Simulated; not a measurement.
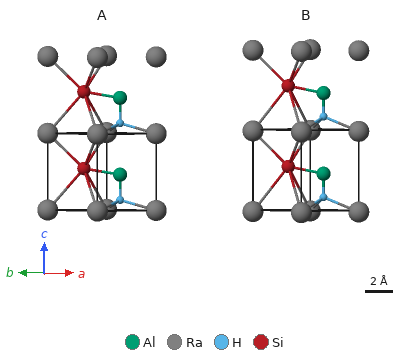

Two geometries of crystalline RaAlSiH (built on the BaAlSiH-type type) (coarse preliminary run), drawn at one scale. One is the start of a relaxation, the other its converged end. Style: ball-and-stick. Shown: the cell of the calculation, repeated 1 × 1 × 2 with one cell outlined, from a free direction.

All numbers below come from an electronic-structure code, DFT PBE, scalar-relativistic, plane waves, PAW. Settings: plane-wave cutoff 600 eV; k-point mesh 4 × 4 × 4; occupations gaussian; smearing width 0.05 eV; no spin polarisation; cell relaxed at fixed volume; force threshold 0.04 eV/Å; at most 40 steps.

Which one is relaxed?

Structure B is the relaxed one. The atom that moves furthest relative to the cell is the H atom (0.18 Å along +c). Largest moves by element: H 0.18 Å, Ra 0.12 Å, Al 0.06 Å. Si stays in place. The drawn cell changes at constant volume: a = b 4.795 → 4.680 Å (−2.4 %), c 5.823 → 6.114 Å (+5.0 %). Among the contacts that change: Ra–Si 4.198 → 4.366 Å, Al–H 1.923 → 1.783 Å, Al–Si 2.805 → 2.754 Å, H–Ra 2.877 → 2.922 Å. Bond angles that change, for instance: Al–H–Ra 105.8° → 112.4°, H–Ra–H 112.9° → 106.4°, Ra–H–Ra 112.9° → 106.4°. The space group stays P3m1 (No. 156). Over 3 accepted moves (4 points after the start) the energy falls by 26.6 meV per atom. The largest force component goes from 0.58 to 0.038 eV/Å. Pressure: −7.44 GPa at the start and −6.78 GPa at the end. The SCF was repeated once at an unchanged geometry on a basis and grid sized afresh for the cell, which shifted the energy by less than 0.05 meV per atom at most.

Run time: the PBE fixed-volume relaxation behind this (4 atoms in its input) took 13 s of wall time on 2 threads of Arm Neoverse V2. Launch command: `dft run input.yaml --threads 2 --pin off --max-ram 3072MiB --backend cpu --events-out ev --progress --plain --runs-dir out`. The host was shared with other jobs. The program was a development build.
